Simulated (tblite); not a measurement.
# Geometry relaxation of C$_{4}$H$_{9}$FN (part 1 of 2)

C$_{4}$H$_{9}$FN, multiplicity 2, computed with GFN2-xTB geometry optimisation, gas phase (tblite 0.8.0).

It belongs to a series of runs on one base structure; here: H added to sp2 C.

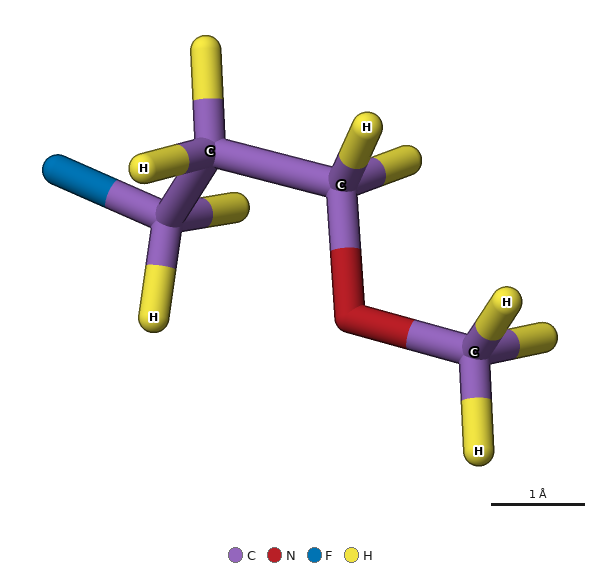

*The input geometry (stick view, seen at a tilt).*

Key numbers:

| quantity | value |
| --- | --- |
| outcome | converged |
| total energy | −564.1122 eV |
| hardware | 1 CPU thread, shared host |
| peak memory | 0.18 GiB |

The input:
```
{"job": {"kind": "relax", "xc": "GFN2-xTB", "basis": "xTB"}, "charge": 0, "multiplicity": 2}
C     -2.340400     0.582400     0.161100
N     -0.931200     0.603200     0.458100
C     -0.273700    -0.654000     0.072200
C      1.215300    -0.601900     0.366500
C      1.942700     0.479000    -0.385500
F      3.284600     0.330200    -0.202900
H     -2.545700     0.475500    -0.914100
H     -2.876300    -0.213800     0.686600
H     -2.817700     1.521100     0.470400
H     -0.716600    -1.508800     0.607600
H     -0.419300    -0.854700    -1.003500
H      1.385900    -0.472100     1.451000
H      1.657400    -1.577200     0.131500
H      1.676200     1.481700    -0.051600
H      1.754500     0.417400    -1.466500
```

The first line tells a small driver script what to run in tblite; the rest is the geometry in Å.

Command:
```bash
OMP_NUM_THREADS=1 python <driver script> task.json out
```

Log:
```
step      E/eV     max force
  0    -563.95420    1.919
  1    -564.03531    0.744
  2    -564.05336    0.420
  3    -564.06146    0.355
  4    -564.07122    0.285
  5    -564.07548    0.212
  6    -564.07841    0.138
  7    -564.07944    0.095
  8    -564.08016    0.065
  9    -564.08076    0.069
 10    -564.08133    0.068
 11    -564.08192    0.076
 12    -564.08270    0.086
 13    -564.08373    0.086
 14    -564.08485    0.082
 15    -564.08576    0.075
 16    -564.08644    0.059
 17    -564.08702    0.063
 18    -564.08756    0.061
 19    -564.08804    0.064
 20    -564.08847    0.058
 21    -564.08888    0.053
 22    -564.08929    0.051
 23    -564.08966    0.047
 24    -564.09003    0.048
 25    -564.09040    0.043
 26    -564.09074    0.044
 27    -564.09098    0.033
 28    -564.09113    0.026
 29    -564.09124    0.030
 30    -564.09137    0.032
 31    -564.09156    0.040
 32    -564.09180    0.056
 33    -564.09210    0.062
 34    -564.09247    0.060
 35    -564.09294    0.067
 36    -564.09356    0.065
 37    -564.09429    0.062
 38    -564.09505    0.061
 39    -564.09568    0.050
 40    -564.09608    0.038
 41    -564.09629    0.037
 42    -564.09646    0.034
 43    -564.09662    0.029
 44    -564.09674    0.036
 45    -564.09684    0.024
 46    -564.09693    0.023
 47    -564.09702    0.029
 48    -564.09715    0.033
 49    -564.09729    0.031
 50    -564.09745    0.032
 51    -564.09764    0.037
 52    -564.09788    0.037
 53    -564.09813    0.043
 54    -564.09834    0.037
 55    -564.09848    0.030
 56    -564.09861    0.034
 57    -564.09881    0.041
 58    -564.09906    0.042
 59    -564.09929    0.034
 60    -564.09947    0.036
 61    -564.09968    0.042
 62    -564.10000    0.063
 63    -564.10039    0.082
 64    -564.10086    0.072
 65    -564.10136    0.058
 66    -564.10208    0.071
 67    -564.10255    0.081
 68    -564.10377    0.081
 69    -564.10405    0.096
 70    -564.10470    0.049
 71    -564.10488    0.032
 72    -564.10511    0.031
 73    -564.10527    0.028
 74    -564.10538    0.020
 75    -564.10542    0.019
 76    -564.10547    0.021
 77    -564.10555    0.026
 78    -564.10570    0.033
 79    -564.10589    0.037
 80    -564.10606    0.035
 81    -564.10621    0.034
 82    -564.10641    0.038
 83    -564.10677    0.053
 84    -564.10736    0.074
 85    -564.10804    0.076
 86    -564.10861    0.069
 87    -564.10908    0.059
 88    -564.10978    0.060
 89    -564.11048    0.054
 90    -564.11088    0.040
 91    -564.11107    0.047
 92    -564.11127    0.038
 93    -564.11148    0.036
 94    -564.11163    0.026
 95    -564.11170    0.027
 96    -564.11174    0.019
 97    -564.11178    0.018
 98    -564.11185    0.015
 99    -564.11193    0.022
100    -564.11202    0.027
101    -564.11208    0.023
102    -564.11214    0.020
103    -564.11218    0.013
104    -564.11222    0.013
105    -564.11223    0.006
```

Trajectory as extended XYZ (Å, eV, eV/Å), 32 of the 106 frames kept, from step=0 to step=105:
```
15
Properties=species:S:1:pos:R:3:forces:R:3 step=0 energy=-563.95420
C    -2.3404    0.5824    0.1611    0.4750   0.6140   0.2430
N    -0.9312    0.6032    0.4581   -0.5810  -1.6530  -0.7830
C    -0.2737   -0.6540    0.0722   -0.4870   1.3360   0.3020
C     1.2153   -0.6019    0.3665    0.0470  -0.5560   0.9330
C     1.9427    0.4790   -0.3855   -0.2240   0.2340  -0.4650
F     3.2846    0.3302   -0.2029    0.4620   0.0280   0.0050
H    -2.5457    0.4755   -0.9141    0.1600  -0.2130   0.0610
H    -2.8763   -0.2138    0.6866    0.1440  -0.2610  -0.0690
H    -2.8177    1.5211    0.4704    0.4060  -0.0160   0.0520
H    -0.7166   -1.5088    0.6076   -0.0740   0.1490  -0.0010
H    -0.4193   -0.8547   -1.0035   -0.1190   0.1040   0.0870
H     1.3859   -0.4721    1.4510   -0.1690   0.1620  -0.3440
H     1.6574   -1.5772    0.1315   -0.0130   0.0910  -0.2110
H     1.6762    1.4817   -0.0516   -0.0880   0.0660   0.1760
H     1.7545    0.4174   -1.4665    0.0590  -0.0860   0.0140
15
Properties=species:S:1:pos:R:3:forces:R:3 step=3 energy=-564.06146
C    -2.3331    0.5905    0.1643   -0.1230  -0.0880  -0.0440
N    -0.9510    0.5591    0.4370    0.0120   0.1750   0.0940
C    -0.2864   -0.6275    0.0791    0.0670  -0.2060  -0.0690
C     1.2126   -0.6093    0.3847   -0.0080   0.0710  -0.0390
C     1.9396    0.4811   -0.3908    0.0280   0.0050   0.0250
F     3.2966    0.3344   -0.2059   -0.0230   0.0760  -0.0600
H    -2.5390    0.4652   -0.9095    0.0070  -0.1100  -0.0310
H    -2.8678   -0.2221    0.6798    0.0190  -0.1010  -0.0670
H    -2.7942    1.5278    0.4767    0.3290   0.0960   0.0940
H    -0.7208   -1.4987    0.6049   -0.0930   0.0240  -0.0060
H    -0.4244   -0.8495   -0.9973   -0.0500   0.0200  -0.0010
H     1.3802   -0.4621    1.4498   -0.0580   0.1150   0.0820
H     1.6546   -1.5757    0.1213   -0.1050   0.0530  -0.0680
H     1.6718    1.4831   -0.0436   -0.0310  -0.0580   0.0570
H     1.7567    0.4118   -1.4696    0.0290  -0.0720   0.0320
15
Properties=species:S:1:pos:R:3:forces:R:3 step=7 energy=-564.07944
C    -2.3338    0.5836    0.1620    0.0940  -0.0080   0.0110
N    -0.9517    0.5574    0.4391    0.0440  -0.0450  -0.0110
C    -0.2871   -0.6320    0.0769   -0.0130   0.0090  -0.0050
C     1.2099   -0.6036    0.3875   -0.0290  -0.0140  -0.0090
C     1.9399    0.4821   -0.3891   -0.0240   0.0040   0.0030
F     3.2983    0.3471   -0.2141   -0.0090   0.0270   0.0160
H    -2.5377    0.4483   -0.9128   -0.0030   0.0230   0.0350
H    -2.8655   -0.2379    0.6696   -0.0030   0.0520  -0.0090
H    -2.7427    1.5393    0.4901    0.0270  -0.0510  -0.0130
H    -0.7355   -1.4953    0.6042    0.0010  -0.0010  -0.0180
H    -0.4328   -0.8463   -0.9992    0.0000  -0.0050  -0.0020
H     1.3683   -0.4440    1.4553   -0.0380   0.0040  -0.0330
H     1.6406   -1.5688    0.1117    0.0050  -0.0180   0.0500
H     1.6651    1.4775   -0.0339   -0.0270   0.0230  -0.0120
H     1.7601    0.4005   -1.4663   -0.0250   0.0010  -0.0030
15
Properties=species:S:1:pos:R:3:forces:R:3 step=10 energy=-564.08133
C    -2.3234    0.5820    0.1629   -0.0470   0.0170  -0.0020
N    -0.9440    0.5551    0.4399   -0.0160  -0.0160  -0.0120
C    -0.2871   -0.6339    0.0749    0.0280  -0.0560  -0.0270
C     1.2074   -0.6046    0.3860    0.0220  -0.0130   0.0000
C     1.9366    0.4830   -0.3888   -0.0110   0.0010  -0.0060
F     3.2957    0.3525   -0.2127   -0.0250   0.0180   0.0140
H    -2.5378    0.4493   -0.9100    0.0450   0.0110   0.0050
H    -2.8659   -0.2337    0.6681    0.0400   0.0110   0.0150
H    -2.7325    1.5350    0.4905    0.0050   0.0480   0.0190
H    -0.7377   -1.4966    0.6020    0.0070  -0.0030  -0.0230
H    -0.4340   -0.8472   -1.0014   -0.0030  -0.0080  -0.0050
H     1.3613   -0.4412    1.4521   -0.0240   0.0100   0.0310
H     1.6395   -1.5704    0.1178    0.0290  -0.0280   0.0200
H     1.6603    1.4791   -0.0349   -0.0350  -0.0010  -0.0130
H     1.7570    0.3996   -1.4657   -0.0170   0.0080  -0.0160
15
Properties=species:S:1:pos:R:3:forces:R:3 step=14 energy=-564.08485
C    -2.3111    0.5867    0.1656    0.0240   0.0310   0.0120
N    -0.9316    0.5426    0.4373    0.0070   0.0310   0.0180
C    -0.2825   -0.6494    0.0635   -0.0560   0.0560   0.0200
C     1.2078   -0.6119    0.3858   -0.0250  -0.0020   0.0280
C     1.9246    0.4845   -0.3904   -0.0100  -0.0240   0.0030
F     3.2831    0.3722   -0.2058    0.0100   0.0220  -0.0220
H    -2.5233    0.4554   -0.9056   -0.0110   0.0180  -0.0490
H    -2.8550   -0.2240    0.6723   -0.0190  -0.0290   0.0370
H    -2.7072    1.5436    0.4983   -0.0020   0.0360   0.0000
H    -0.7405   -1.5052    0.5899    0.0060  -0.0820  -0.0020
H    -0.4363   -0.8539   -1.0115    0.0350  -0.0340  -0.0470
H     1.3377   -0.4318    1.4538    0.0220  -0.0130  -0.0140
H     1.6488   -1.5806    0.1379    0.0430   0.0590  -0.0010
H     1.6357    1.4802   -0.0415   -0.0480  -0.0540  -0.0010
H     1.7454    0.3996   -1.4685    0.0220  -0.0160   0.0200
15
Properties=species:S:1:pos:R:3:forces:R:3 step=17 energy=-564.08702
C    -2.3048    0.5929    0.1680   -0.0050  -0.0100  -0.0070
N    -0.9253    0.5389    0.4374   -0.0140  -0.0240  -0.0070
C    -0.2845   -0.6559    0.0583    0.0120  -0.0320   0.0060
C     1.2056   -0.6160    0.3878   -0.0120   0.0140  -0.0080
C     1.9167    0.4823   -0.3907   -0.0010  -0.0010   0.0070
F     3.2761    0.3861   -0.2041    0.0000   0.0130  -0.0110
H    -2.5151    0.4624   -0.9068   -0.0270   0.0240   0.0480
H    -2.8491   -0.2193    0.6788   -0.0010   0.0560  -0.0280
H    -2.6947    1.5536    0.5024    0.0090  -0.0240  -0.0210
H    -0.7403   -1.5188    0.5809    0.0060   0.0090  -0.0320
H    -0.4326   -0.8615   -1.0208    0.0280   0.0120   0.0490
H     1.3274   -0.4284    1.4548    0.0260  -0.0080   0.0040
H     1.6604   -1.5801    0.1493    0.0040   0.0300  -0.0170
H     1.6146    1.4743   -0.0456   -0.0410  -0.0130   0.0170
H     1.7412    0.3975   -1.4687    0.0160  -0.0450   0.0000
15
Properties=species:S:1:pos:R:3:forces:R:3 step=20 energy=-564.08847
C    -2.2993    0.5967    0.1691   -0.0080   0.0050  -0.0020
N    -0.9214    0.5328    0.4370    0.0100  -0.0130   0.0020
C    -0.2843   -0.6629    0.0561    0.0440  -0.0090   0.0090
C     1.2037   -0.6175    0.3894    0.0550  -0.0110   0.0130
C     1.9103    0.4810   -0.3904   -0.0050   0.0190  -0.0110
F     3.2709    0.3988   -0.2043   -0.0190   0.0140   0.0230
H    -2.5141    0.4705   -0.9030   -0.0280   0.0010  -0.0200
H    -2.8468   -0.2099    0.6802   -0.0410  -0.0010   0.0010
H    -2.6829    1.5586    0.5031    0.0000   0.0240   0.0080
H    -0.7403   -1.5291    0.5706   -0.0110   0.0000   0.0050
H    -0.4260   -0.8656   -1.0226    0.0080   0.0170  -0.0050
H     1.3235   -0.4268    1.4557    0.0180  -0.0010   0.0200
H     1.6692   -1.5755    0.1546   -0.0060  -0.0420  -0.0250
H     1.5929    1.4680   -0.0462   -0.0090   0.0230  -0.0070
H     1.7404    0.3887   -1.4684   -0.0080  -0.0270  -0.0100
15
Properties=species:S:1:pos:R:3:forces:R:3 step=24 energy=-564.09003
C    -2.2956    0.6014    0.1695   -0.0080  -0.0060  -0.0030
N    -0.9170    0.5240    0.4373   -0.0240   0.0080   0.0070
C    -0.2779   -0.6713    0.0560   -0.0380   0.0140  -0.0040
C     1.2102   -0.6222    0.3936   -0.0390  -0.0140  -0.0080
C     1.9026    0.4820   -0.3913    0.0010  -0.0240   0.0150
F     3.2626    0.4175   -0.1991    0.0110   0.0390   0.0170
H    -2.5193    0.4798   -0.9024    0.0130  -0.0070   0.0060
H    -2.8541   -0.1985    0.6813   -0.0080   0.0090  -0.0060
H    -2.6699    1.5679    0.5050    0.0280  -0.0100   0.0030
H    -0.7410   -1.5397    0.5609    0.0190   0.0070   0.0130
H    -0.4152   -0.8659   -1.0249    0.0160   0.0050  -0.0040
H     1.3263   -0.4270    1.4603    0.0310  -0.0270  -0.0160
H     1.6779   -1.5792    0.1548   -0.0040  -0.0040   0.0110
H     1.5681    1.4656   -0.0506    0.0090  -0.0060  -0.0470
H     1.7378    0.3736   -1.4693   -0.0060   0.0150   0.0170
15
Properties=species:S:1:pos:R:3:forces:R:3 step=27 energy=-564.09098
C    -2.2956    0.6034    0.1693   -0.0080  -0.0020   0.0010
N    -0.9179    0.5204    0.4391   -0.0080  -0.0140   0.0040
C    -0.2779   -0.6736    0.0562    0.0140  -0.0160  -0.0030
C     1.2110   -0.6270    0.3954    0.0010   0.0210  -0.0150
C     1.8987    0.4799   -0.3902    0.0090   0.0060  -0.0040
F     3.2589    0.4340   -0.1928   -0.0050   0.0090   0.0090
H    -2.5217    0.4837   -0.9028    0.0260  -0.0060   0.0190
H    -2.8618   -0.1915    0.6812    0.0130   0.0130  -0.0090
H    -2.6595    1.5730    0.5066   -0.0010  -0.0030  -0.0050
H    -0.7391   -1.5447    0.5583    0.0010   0.0150  -0.0030
H    -0.4065   -0.8645   -1.0272   -0.0140   0.0020   0.0200
H     1.3343   -0.4321    1.4612   -0.0010  -0.0280  -0.0060
H     1.6812   -1.5831    0.1548   -0.0290   0.0140   0.0070
H     1.5556    1.4641   -0.0606   -0.0160  -0.0100  -0.0120
H     1.7358    0.3661   -1.4676    0.0180   0.0000  -0.0030
15
Properties=species:S:1:pos:R:3:forces:R:3 step=30 energy=-564.09137
C    -2.2937    0.6049    0.1699    0.0180   0.0060   0.0050
N    -0.9171    0.5161    0.4407    0.0150   0.0100   0.0230
C    -0.2768   -0.6768    0.0551   -0.0060   0.0200   0.0090
C     1.2110   -0.6276    0.3950    0.0070  -0.0070   0.0060
C     1.8965    0.4798   -0.3906   -0.0030   0.0080  -0.0100
F     3.2558    0.4444   -0.1885    0.0030   0.0020   0.0100
H    -2.5181    0.4853   -0.9011    0.0100  -0.0050  -0.0200
H    -2.8627   -0.1867    0.6810   -0.0090  -0.0140   0.0120
H    -2.6521    1.5760    0.5075   -0.0140   0.0080  -0.0050
H    -0.7386   -1.5472    0.5557   -0.0010  -0.0120   0.0090
H    -0.4049   -0.8649   -1.0276   -0.0170  -0.0070  -0.0100
H     1.3346   -0.4363    1.4610   -0.0060   0.0010   0.0070
H     1.6804   -1.5837    0.1574   -0.0030  -0.0120  -0.0220
H     1.5448    1.4622   -0.0666   -0.0180   0.0090   0.0020
H     1.7367    0.3625   -1.4678    0.0260  -0.0070  -0.0170
15
Properties=species:S:1:pos:R:3:forces:R:3 step=34 energy=-564.09247
C    -2.2900    0.6085    0.1720   -0.0090  -0.0040  -0.0090
N    -0.9163    0.5118    0.4558   -0.0160   0.0010   0.0160
C    -0.2763   -0.6766    0.0581   -0.0130  -0.0140   0.0020
C     1.2131   -0.6299    0.3931   -0.0180  -0.0310  -0.0190
C     1.8938    0.4814   -0.3941   -0.0120  -0.0260   0.0190
F     3.2507    0.4690   -0.1723   -0.0190   0.0160   0.0160
H    -2.5050    0.4851   -0.9021    0.0070   0.0020   0.0220
H    -2.8696   -0.1787    0.6819    0.0250   0.0220  -0.0120
H    -2.6474    1.5827    0.5045    0.0000  -0.0190  -0.0160
H    -0.7351   -1.5513    0.5565    0.0070   0.0140   0.0060
H    -0.4086   -0.8646   -1.0256   -0.0170   0.0220   0.0240
H     1.3416   -0.4521    1.4616   -0.0030   0.0510  -0.0320
H     1.6726   -1.5886    0.1487    0.0410  -0.0090  -0.0380
H     1.5177    1.4603   -0.0834    0.0150  -0.0190  -0.0040
H     1.7542    0.3511   -1.4738    0.0100  -0.0050   0.0250
15
Properties=species:S:1:pos:R:3:forces:R:3 step=37 energy=-564.09429
C    -2.2829    0.6134    0.1739   -0.0090   0.0050  -0.0030
N    -0.9158    0.5059    0.4831   -0.0080  -0.0510  -0.0080
C    -0.2792   -0.6772    0.0634    0.0390  -0.0410   0.0000
C     1.2130   -0.6401    0.3868    0.0320   0.0350  -0.0400
C     1.8873    0.4792   -0.3965    0.0230   0.0020  -0.0120
F     3.2393    0.5076   -0.1443   -0.0390  -0.0080   0.0420
H    -2.4827    0.4839   -0.9014   -0.0010  -0.0040   0.0010
H    -2.8742   -0.1650    0.6822    0.0100   0.0050  -0.0040
H    -2.6402    1.5896    0.4969   -0.0040   0.0220  -0.0030
H    -0.7298   -1.5560    0.5603   -0.0230   0.0070   0.0190
H    -0.4208   -0.8603   -1.0198   -0.0300   0.0420   0.0180
H     1.3481   -0.4624    1.4552    0.0100   0.0050  -0.0550
H     1.6698   -1.5980    0.1271    0.0130   0.0440   0.0190
H     1.4801    1.4539   -0.1075    0.0150  -0.0600  -0.0020
H     1.7835    0.3334   -1.4786   -0.0290  -0.0020   0.0300
15
Properties=species:S:1:pos:R:3:forces:R:3 step=41 energy=-564.09629
C    -2.2699    0.6229    0.1769    0.0030  -0.0050  -0.0020
N    -0.9123    0.4859    0.5152   -0.0040   0.0010   0.0120
C    -0.2780   -0.6885    0.0667   -0.0180   0.0070  -0.0020
C     1.2165   -0.6507    0.3759   -0.0120  -0.0030   0.0090
C     1.8769    0.4770   -0.4020   -0.0100   0.0020  -0.0110
F     3.2143    0.5658   -0.1004   -0.0010  -0.0250   0.0130
H    -2.4546    0.4870   -0.9001   -0.0080  -0.0030  -0.0040
H    -2.8801   -0.1410    0.6838   -0.0190   0.0050   0.0010
H    -2.6175    1.6067    0.4899    0.0230  -0.0030  -0.0060
H    -0.7264   -1.5694    0.5612    0.0100  -0.0120   0.0020
H    -0.4354   -0.8517   -1.0161   -0.0190  -0.0010  -0.0140
H     1.3557   -0.4739    1.4420    0.0240   0.0020   0.0150
H     1.6756   -1.6045    0.1112    0.0230   0.0050   0.0110
H     1.4198    1.4353   -0.1415   -0.0030   0.0130   0.0060
H     1.8109    0.3071   -1.4818    0.0120   0.0180  -0.0300
15
Properties=species:S:1:pos:R:3:forces:R:3 step=44 energy=-564.09674
C    -2.2704    0.6219    0.1763   -0.0200  -0.0010  -0.0060
N    -0.9142    0.4846    0.5188   -0.0060  -0.0090   0.0080
C    -0.2799   -0.6881    0.0673    0.0120  -0.0200   0.0000
C     1.2159   -0.6496    0.3746   -0.0070  -0.0080  -0.0080
C     1.8773    0.4773   -0.4044   -0.0220  -0.0180   0.0150
F     3.2128    0.5601   -0.0951    0.0260  -0.0070  -0.0090
H    -2.4550    0.4851   -0.9014    0.0040  -0.0040   0.0150
H    -2.8831   -0.1407    0.6837   -0.0070   0.0190  -0.0060
H    -2.6163    1.6066    0.4877    0.0090   0.0020  -0.0040
H    -0.7253   -1.5701    0.5644    0.0130   0.0030  -0.0180
H    -0.4422   -0.8492   -1.0164    0.0020  -0.0110   0.0270
H     1.3612   -0.4735    1.4409   -0.0070   0.0130  -0.0100
H     1.6793   -1.6019    0.1113   -0.0030  -0.0050  -0.0040
H     1.4216    1.4350   -0.1410   -0.0080   0.0350  -0.0020
H     1.8140    0.3108   -1.4856    0.0140   0.0120   0.0030
15
Properties=species:S:1:pos:R:3:forces:R:3 step=47 energy=-564.09702
C    -2.2692    0.6227    0.1764    0.0090   0.0050   0.0060
N    -0.9145    0.4803    0.5238   -0.0040  -0.0140   0.0080
C    -0.2797   -0.6908    0.0677   -0.0050   0.0060   0.0060
C     1.2156   -0.6516    0.3732    0.0090   0.0110  -0.0020
C     1.8744    0.4772   -0.4045    0.0200   0.0200  -0.0050
F     3.2100    0.5646   -0.0907   -0.0120  -0.0010  -0.0070
H    -2.4519    0.4848   -0.9004    0.0020  -0.0050  -0.0120
H    -2.8858   -0.1357    0.6835   -0.0200   0.0030   0.0080
H    -2.6104    1.6090    0.4863   -0.0010   0.0140  -0.0020
H    -0.7236   -1.5730    0.5628    0.0000  -0.0250   0.0050
H    -0.4452   -0.8497   -1.0147    0.0060  -0.0120  -0.0080
H     1.3615   -0.4727    1.4389   -0.0090   0.0000  -0.0040
H     1.6811   -1.6030    0.1101   -0.0070   0.0000  -0.0030
H     1.4142    1.4356   -0.1448    0.0150  -0.0140  -0.0050
H     1.8190    0.3103   -1.4865   -0.0010   0.0100   0.0140
```

Run time: the GFN2-xTB geometry optimisation behind this (15 atoms in its input) took 0.36 s of wall time on one thread of Arm Neoverse V2. The machine was shared with other jobs, which can slow a run.
